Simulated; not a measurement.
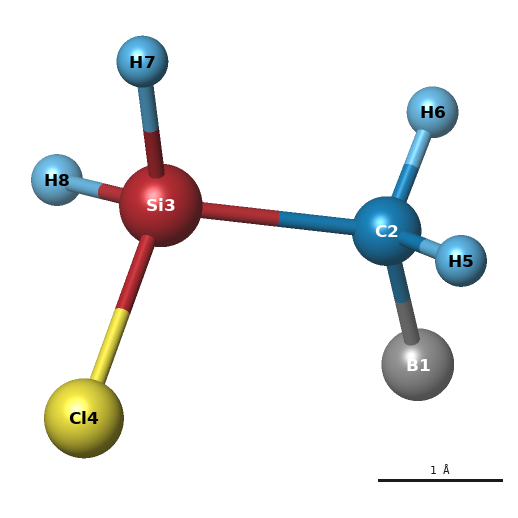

Orthographic view with a scale bar. Computed geometry: PBE-D4/def2-SVP optimisation. No frequency run is at hand to confirm it as a minimum.

Write Cartesian coordinates in Å in the frame of the picture: x to the right, y up, z towards the viewer, origin at the mean of the atomic positions.

```xyz
8
CH4BClSi
B    1.21  -1.10  -1.32
C    0.96  -0.01  -0.25
Si  -0.87   0.19   0.23
Cl  -1.49  -1.53   1.21
H    1.56  -0.26   0.65
H    1.33   0.95  -0.69
H   -1.01   1.36   1.16
H   -1.71   0.40  -0.99
```

The run behind this (8 atoms in its input) took 23 s of wall time on 2 threads of Arm Neoverse V1. The host was shared, and the program was a development build.
